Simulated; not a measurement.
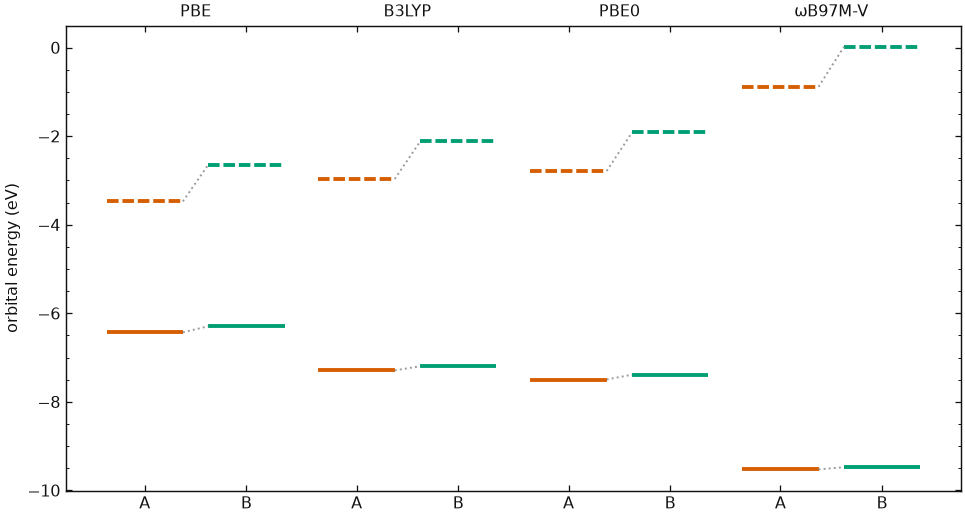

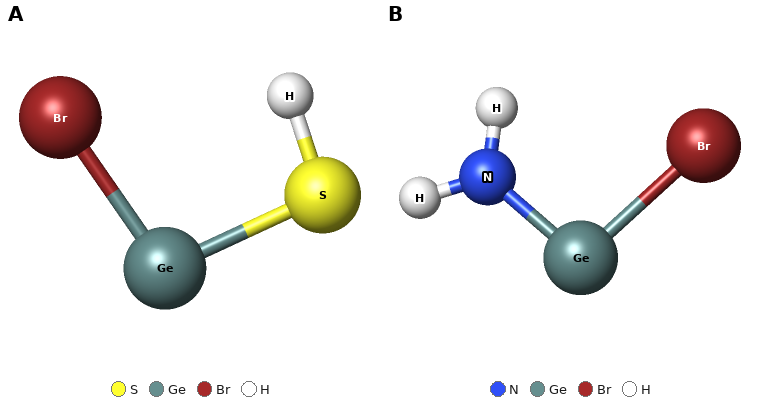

One change: A, GeHSBr (SMILES [SH][Ge][Br]), becomes B, GeNH₂Br (SMILES [NH2][Ge][Br]). SH on Ge is replaced by NH₂. HOMO (solid) and LUMO (dashed) computed in def2-TZVPP at PBE0-D4/def2-TZVP geometries, both minima by their frequencies, gas phase. Empty levels above zero depend strongly on the basis.

**What does the change do to HOMO and LUMO?**

PBE: the HOMO rises by 0.14 eV, the LUMO rises by 0.83 eV, and the separation goes from 2.96 to 3.65 eV. B3LYP: the HOMO rises by 0.09 eV, the LUMO rises by 0.85 eV, and the separation goes from 4.32 to 5.08 eV. PBE0: the HOMO rises by 0.11 eV, the LUMO rises by 0.87 eV, and the separation goes from 4.71 to 5.47 eV. ωB97M-V: the HOMO rises by 0.05 eV, the LUMO rises by 0.90 eV, and the separation goes from 8.64 to 9.50 eV.

**Do the functionals agree on the effect?**

They agree on the direction for both levels; the HOMO shift lies between 0.05 and 0.14 eV and the LUMO shift between 0.83 and 0.90 eV, while the separations themselves differ by up to 5.8 eV between functionals.
